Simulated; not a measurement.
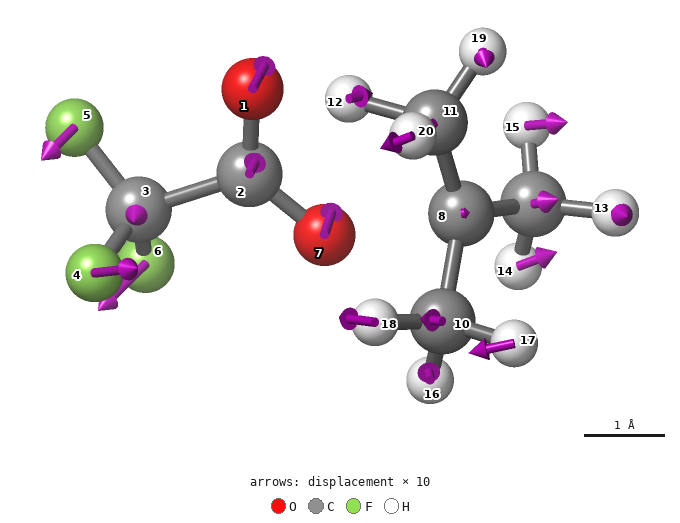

This is a saddle-point search of C₆H₉F₃O₂. The starting structure is drawn; purple arrows show the displacements, 10 times their true length. The two geometries are superimposed by the best rigid fit.

The picture is a ball-and-stick view, seen at a tilt.

The reaction that was planned forms O1–H12 and breaks O7–C8, C11–H12 (atoms numbered from 1 in input order).

These are results of an electronic-structure code, RKS PBE0-D4/def2-TZVP, not measurements.

Input file:
```yaml
crystal:
  periodic: [false, false, false]
  atoms:
    - {symbol: O, position_ang: [1.386865, -0.548712, 1.479054]}
    - {symbol: C, position_ang: [1.114920, 0.621066, 1.121478]}
    - {symbol: C, position_ang: [1.488248, 1.742814, 2.117481]}
    - {symbol: F, position_ang: [0.443341, 1.985466, 2.917871]}
    - {symbol: F, position_ang: [2.519433, 1.402049, 2.879234]}
    - {symbol: F, position_ang: [1.788242, 2.870966, 1.482736]}
    - {symbol: O, position_ang: [0.530093, 0.972217, 0.084315]}
    - {symbol: C, position_ang: [-0.648487, -0.654059, -0.856961]}
    - {symbol: C, position_ang: [0.021889, -0.387846, -2.155322]}
    - {symbol: C, position_ang: [-1.899711, 0.090906, -0.558406]}
    - {symbol: C, position_ang: [-0.308371, -1.802941, -0.108475]}
    - {symbol: H, position_ang: [0.542260, -1.298624, 0.661498]}
    - {symbol: H, position_ang: [-0.563423, -0.904369, -2.937987]}
    - {symbol: H, position_ang: [0.046029, 0.683939, -2.386273]}
    - {symbol: H, position_ang: [1.040940, -0.795423, -2.174355]}
    - {symbol: H, position_ang: [-1.820913, 1.148757, -0.836550]}
    - {symbol: H, position_ang: [-2.703587, -0.371704, -1.160056]}
    - {symbol: H, position_ang: [-2.183217, 0.004037, 0.498760]}
    - {symbol: H, position_ang: [0.284909, -2.562518, -0.632040]}
    - {symbol: H, position_ang: [-1.079558, -2.196021, 0.564100]}
basis:
  gaussian: {orbitals: def2-TZVP}
hamiltonian: {xc: pbe0, dispersion: d4}
saddle:
  f_tol: 0.01
  max_steps: 150
  mode_guess:
    - [-0.3263, -0.1917, -0.2187]
    - [-0.0457, 0.0843, -0.0708]
    - [0.0314, -0.0537, 0.0462]
    - [0.0180, -0.0376, 0.0178]
    - [0.0316, -0.0451, 0.0424]
    - [0.0165, -0.0605, 0.0322]
    - [0.1771, 0.2819, 0.0434]
    - [-0.1780, -0.2917, -0.1249]
    - [-0.0210, -0.0434, -0.0084]
    - [-0.0165, -0.0395, -0.0123]
    - [-0.1712, -0.0565, -0.1727]
    - [0.3446, 0.4799, 0.2597]
    - [0.0226, 0.0130, -0.0683]
    - [-0.0107, -0.0239, 0.0515]
    - [-0.0078, -0.0158, 0.0007]
    - [0.0451, -0.0334, 0.0036]
    - [-0.0627, 0.0369, 0.0029]
    - [-0.0038, -0.0142, -0.0055]
    - [0.1097, 0.0022, 0.0821]
    - [0.0470, 0.0089, 0.0991]
```

**What happened in the run?**

F4 moves most after the best rigid fit: 0.11 Å. Largest moves by element: F 0.11 Å, O 0.09 Å, H 0.08 Å, C 0.05 Å. Among the contacts that change: O1–H12 1.394 → 1.427 Å, C11–H12 1.253 → 1.234 Å, C10–H16 1.097 → 1.088 Å, C10–H17 1.106 → 1.099 Å. The search converged after 20 steps with a largest force component of 0.0015 eV/Å and a curvature of −6.70 eV/Å² along the mode that it followed. The run took about 400 s of wall time on a shared GPU.

Hardware used: one NVIDIA H100 GPU, with 4 threads (processor not recorded). The GPU was shared with other jobs. The program was a development build.
